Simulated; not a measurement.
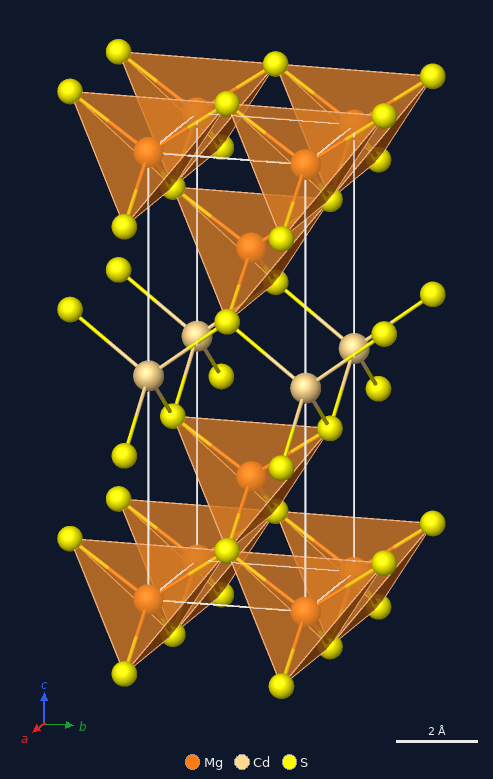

The image is a polyhedral drawing of a crystal, viewed slightly off an axis. Lines trace the edges of the conventional unit cell. A few atoms beyond the faces are included.

Mg$_{3}$CdS$_{4}$, space group P-4m2 (No. 115), a = 4.077 Å, b = 4.077 Å, c = 11.460 Å, α = 90.00°, β = 90.00°, γ = 90.00°. Its origin is a structure type filled with these elements by a generator (whether the compound takes this form wasn't checked). Earlier steps of the study may have refined or changed the cell and positions. The program was used for an electronic-structure calculation on it.

This one geometry was computed with an electronic-structure code (DFT, plane waves, PAW) at three levels of theory: LDA, PBE and r2SCAN.

**Which level gives the highest pressure at this volume, and what does that say about its equilibrium volume?**

Highest: PBE (0.0 GPa), which points to the largest equilibrium volume. Lowest, with the smallest volume: LDA (-3.5 GPa). Levels within 0.5 GPa of each other can't be told apart.

**How does the band gap change with the level of theory?**

LDA: a gap of 2.27 eV, direct; PBE: a gap of 2.53 eV, direct; r2SCAN: a gap of 3.09 eV, direct.

**Collect the results in a table.**

| level | cutoff (eV) | k-mesh of the run's cell | gap (eV) | pressure (GPa) |
| --- | --- | --- | --- | --- |
| LDA | 420 | 6×6×2 | 2.27 | -3.5 |
| PBE | 420 | 6×6×2 | 2.53 | 0.0 |
| r2SCAN | 500 | 6×6×2 | 3.09 | -1.2 |

Gaps are taken on the k-mesh, the band path or extra points of each run.

Wall time of the runs with 8 atoms in the input: PBE single point, 1.7 min; LDA single point, 1.8 min; r2SCAN single point, 2.1 min. They ran on one thread of Intel Xeon 6975P-C (Granite Rapids). Launch command: `dft run input.yaml --threads 1 --pin off --max-ram 2560MiB --backend cpu --events-out ev --progress --plain --runs-dir out`. Each time covers all that its run computed. The hosts were shared, and the program was a development build.
